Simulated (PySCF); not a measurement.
```xyz
14

N     2.4572   -0.0453   -0.2251
Si    0.8860   -0.6629    0.1046
C    -0.3159    0.7386   -0.3517
C    -1.7510    0.4741    0.0917
O    -2.3355   -0.6384   -0.5433
H     3.2487   -0.6584   -0.1252
H     2.7015    0.8820    0.0828
H     0.7500   -1.8423   -0.7564
H     0.6330   -1.0695    1.5017
H     0.0088    1.6763    0.1014
H    -0.3103    0.8932   -1.4312
H    -2.3967    1.3181   -0.1696
H    -1.7838    0.3475    1.1849
H    -1.7926   -1.4136   -0.3666
```

Geometry: GFN2-xTB.

Computed with PBE0/pcSseg-1, SCF density, gas phase, non-relativistic in PySCF.

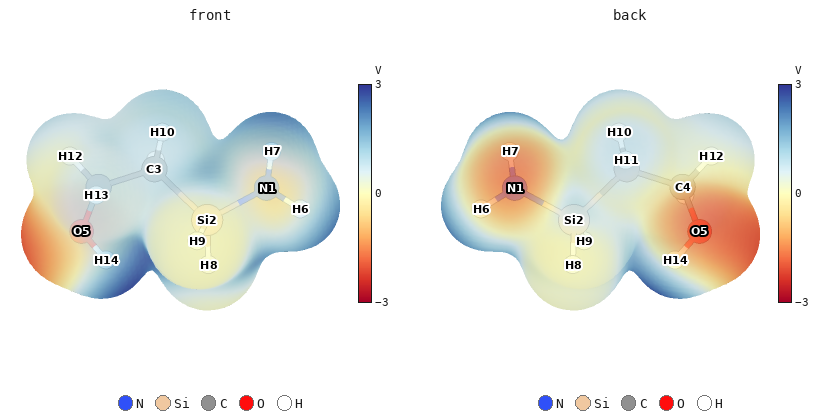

C$_{2}$H$_{9}$NOSi (SMILES N[SiH2]CCO). The molecular electrostatic potential painted on the density surface at 0.004 e/bohr³, seen from the front and from behind; the colour scale runs from red (negative) to blue (positive).

> Describe the electrostatic potential map.

The most negative region (about −2.0 V) lies over O5, the most positive (about +2.7 V) over Si2 and H14. O5 is a likely acceptor of a hydrogen bond.

Timing: the PBE0/pcSseg-1 NMR shielding run behind this (14 atoms in its input) took 64 s of wall time on one thread of Intel Xeon at 2.5 GHz, with a peak memory of 0.66 GiB. The host was shared, so the time is rough.
